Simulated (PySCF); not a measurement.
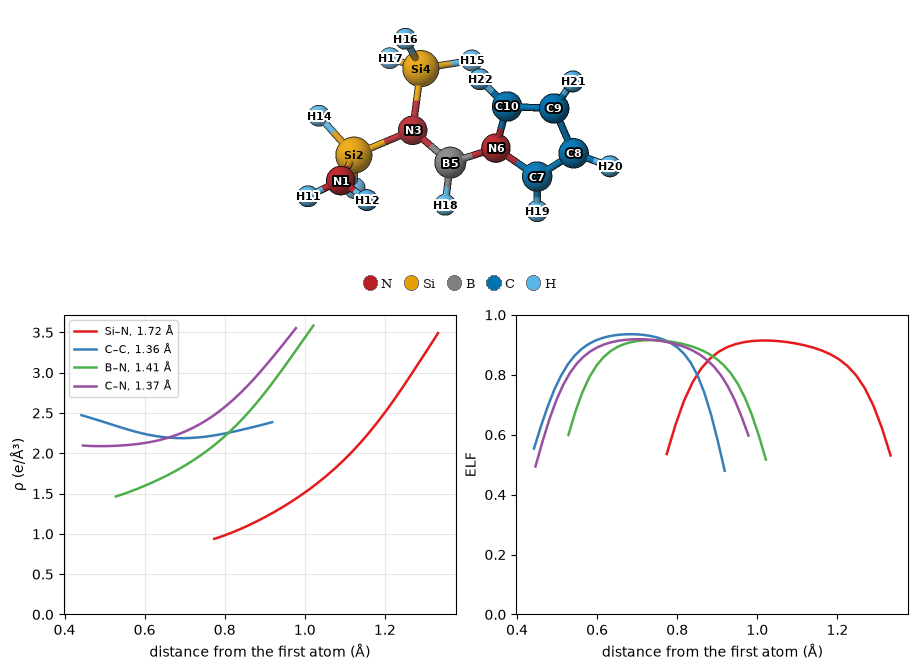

Figure 1: C₄H₁₂BN₃Si₂ (SMILES N[SiH2]N([SiH3])Bn1cccc1). Total electron density and ELF along straight lines between neighbouring atoms. The curves leave out the atomic cores. The structure is drawn too.

Geometry: GFN2-xTB.

These are results of PBE0/pcSseg-1, SCF density, gas phase, non-relativistic in PySCF, not measurements.

```xyz
22

N    -2.8828   -1.0749    1.2088
Si   -2.8357    0.0835   -0.0615
N    -1.1360    0.4978   -0.2519
Si   -0.6798    2.1824   -0.1428
B    -0.2504   -0.5578   -0.5454
N     1.1728   -0.5205   -0.3216
C     2.0688   -1.3586   -0.9405
C     3.3273   -1.1006   -0.4914
C     3.2131   -0.0687    0.4720
C     1.8940    0.2608    0.5462
H    -3.7728   -1.4368    1.5101
H    -2.1898   -1.8065    1.2118
H    -3.3347   -0.3463   -1.3768
H    -3.5616    1.2472    0.4323
H     0.5722    2.3797   -0.8691
H    -0.5807    2.5774    1.2663
H    -1.7458    2.9434   -0.8002
H    -0.6703   -1.5581   -1.0033
H     1.7323   -2.0664   -1.6727
H     4.2319   -1.5870   -0.8006
H     4.0134    0.3642    1.0401
H     1.4043    0.9654    1.1885
```

**What kind of bonding do the profiles show?**

Si–N (1.72 Å): ρ at the midpoint is about 1.1 e/Å³; the ELF peaks at about 0.90 between the atoms (a shared but strongly polarised pair).
C–C (1.36 Å): ρ is about 2.2 e/Å³ halfway; the ELF peaks at about 0.95 between the atoms, as expected for localised, covalent bonding.
B–N (1.41 Å): ρ is about 1.9 e/Å³ halfway; the ELF peaks at about 0.90 between the atoms: a polar covalent bond.
C–N (1.37 Å): ρ is about 2.2 e/Å³ halfway; the ELF peaks at about 0.90 between the atoms; a covalent bond.

The PBE0/pcSseg-1 NMR shielding run behind this (22 atoms in its input) took 3.3 min of wall time on one thread of Intel Xeon at 2.5 GHz, with a peak memory of 1.1 GiB. The host was shared, so the time is rough.
